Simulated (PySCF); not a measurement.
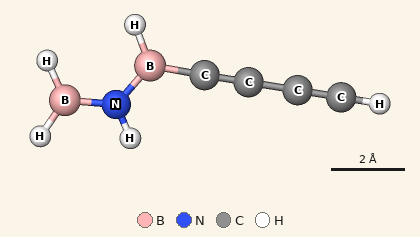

Fig. 1: The structure (ball-and-stick view, seen on its broad side). Bond lengths as drawn: B–C 1.52 Å, B–H 1.21 Å, B–N 1.42 Å, C–C 1.22 to 1.37 Å, C–H 1.07 Å and H–N 1.02 Å.

**Core-level calculation of C4H5B2N**

C4H5B2N, SMILES BNBC#CC#C, computed with delta-SCF UKS SCAN, pcX-1 on the ionised atom, pcseg-1 elsewhere, spin-free X2C (PySCF 2.14.0).

Figures and captions count atoms from 1; the log counts them from 0 in places.

Input:
```
{"job": {"kind": "xps", "basis": "pcX-1"}, "charge": 0, "multiplicity": 1}
B     -2.580216    -0.611199     0.070256
N     -1.174447    -0.430309     0.132184
B     -0.498062     0.659787     0.748332
C      1.024491     0.733187     0.744175
C      2.249293     0.806270     0.752836
C      3.614684     0.886834     0.759964
C      4.830091     0.956310     0.764778
H     -3.296083     0.216593     0.577311
H     -3.025891    -1.586590    -0.487163
H     -0.593166    -1.141698    -0.302704
H     -1.147892     1.527381     1.277523
H      5.903281     1.018224     0.768218
```

The first line tells a small driver script what to run in PySCF; the rest is the geometry in Å.

Hardware: 1 CPU thread, shared host.

Command:
```bash
OMP_NUM_THREADS=1 python <driver script> task.json out
```

Log:
```
ground state, core basis on atom 0 (B), 133 functions
  cycle   1  E = -259.67032647  |g| = 4.69e-01
  cycle   2  E = -259.61138022  |g| = 6.47e-01
  cycle   3  E = -259.69096891  |g| = 3.41e-01
  cycle   4  E = -259.72811748  |g| = 8.30e-02
  cycle   5  E = -259.73001837  |g| = 2.24e-02
  cycle   6  E = -259.73013417  |g| = 8.35e-03
  cycle   7  E = -259.73014539  |g| = 6.55e-03
  cycle   8  E = -259.73015521  |g| = 1.57e-03
  cycle   9  E = -259.73015580  |g| = 2.36e-04
  E(ground) = -259.74245319 Eh
hole in B 1s of atom 0
  cycle   1  E = -252.11383102  |g| = 1.15e+00
[... 139 cycles left out ...]
  cycle   7  E = -249.03381504  |g| = 1.79e-01
  cycle   8  E = -249.04967007  |g| = 3.94e-02
  cycle   9  E = -249.05068817  |g| = 2.48e-02
  cycle  10  E = -249.05130608  |g| = 1.09e-02
  cycle  11  E = -249.05152057  |g| = 8.62e-03
  cycle  12  E = -249.05164106  |g| = 6.47e-03
  cycle  13  E = -249.05179626  |g| = 3.66e-03
  cycle  14  E = -249.05185051  |g| = 2.53e-03
  cycle  15  E = -249.05186494  |g| = 9.13e-04
  cycle  16  E = -249.05186707  |g| = 4.17e-04
  E(ion) = -249.06310243 Eh   <S^2> = 0.9021   hole on atom = 1.000   binding energy = 290.677 eV
```

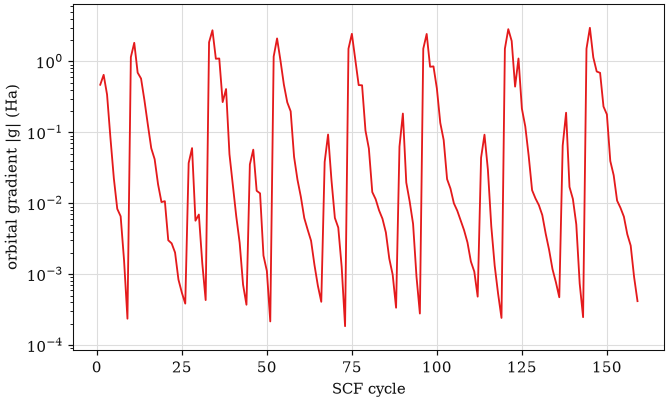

Fig. 2: Convergence of the self-consistent field: orbital gradient |g| against the SCF cycle. All cycles printed in the log are drawn one after another.

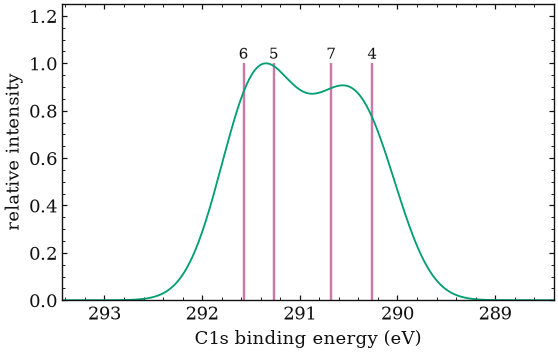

Fig. 3: C1s binding energies by ΔSCF of the atoms computed, labelled by atom number, with a Gaussian envelope of 0.8 eV full width. They run from 290.26 eV (atom 4) to 291.57 eV (atom 6).

Key numbers:

```tsv
quantity	value
outcome	converged
wall time	27 s
peak memory	0.58 GiB
```

Remarks:

The core-hole state is spin-contaminated.

Hardware used: one thread of Intel Xeon 6975P-C. The machine was shared with other jobs.
